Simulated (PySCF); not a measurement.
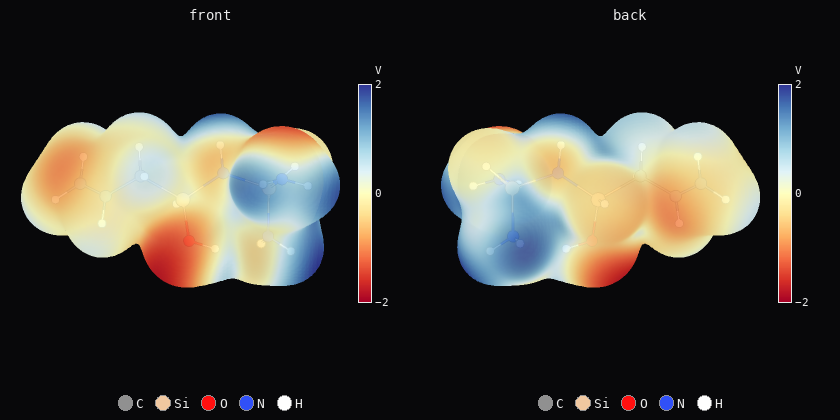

The picture shows: C₃H₁₃N₃OSi₂. The molecular electrostatic potential painted on the density surface at 0.002 e/bohr³, seen from the front and from behind; the colour scale runs from red (negative) to blue (positive).

Geometry: GFN2-xTB.

The calculation used PBE0/pcSseg-1, SCF density, gas phase, non-relativistic in PySCF 2.14.0.

```yaml
atoms:
  - { symbol: C, position_ang: [4.1369, -0.0883, 0.6617] }
  - { symbol: C, position_ang: [3.1566, -0.3528, -0.1836] }
  - { symbol: C, position_ang: [1.9787, 0.5186, -0.4123] }
  - { symbol: Si, position_ang: [0.4402, -0.2318, 0.4200] }
  - { symbol: O, position_ang: [0.0304, -1.5934, -0.3583] }
  - { symbol: N, position_ang: [-0.8877, 0.8777, 0.3224] }
  - { symbol: Si, position_ang: [-2.5698, 0.5453, 0.1305] }
  - { symbol: N, position_ang: [-2.7093, -1.1844, 0.3170] }
  - { symbol: N, position_ang: [-3.0662, 1.0623, -1.4351] }
  - { symbol: H, position_ang: [4.1550, 0.8251, 1.2344] }
  - { symbol: H, position_ang: [4.9605, -0.7643, 0.8175] }
  - { symbol: H, position_ang: [3.1558, -1.2803, -0.7399] }
  - { symbol: H, position_ang: [1.7990, 0.6198, -1.4830] }
  - { symbol: H, position_ang: [2.1661, 1.5120, -0.0060] }
  - { symbol: H, position_ang: [0.7157, -0.5401, 1.8331] }
  - { symbol: H, position_ang: [-0.9182, -1.7647, -0.3838] }
  - { symbol: H, position_ang: [-0.6721, 1.8506, 0.4439] }
  - { symbol: H, position_ang: [-3.3600, 1.3246, 1.0887] }
  - { symbol: H, position_ang: [-2.4513, -1.5540, 1.2186] }
  - { symbol: H, position_ang: [-3.5884, -1.5942, 0.0404] }
  - { symbol: H, position_ang: [-4.0265, 0.9504, -1.7126] }
  - { symbol: H, position_ang: [-2.4558, 0.8813, -2.2151] }
```

Q: Which sites attract a positive test charge, and which a negative one?

A: A positive charge is drawn to the negative regions and a negative charge to the positive ones. The most negative region (about −1.7 V) lies over O5, the most positive (about +1.9 V) over H20. O5 is a likely acceptor of a hydrogen bond.

Q: What dipole moment does the calculation give?

A: Its dipole moment is 3.29 D.

The PBE0/pcSseg-1 NMR shielding run behind this (22 atoms in its input) took 70 s of wall time on one thread of Arm Neoverse V1, with a peak memory of 1.1 GiB. The host was shared with other jobs, which can slow a run.
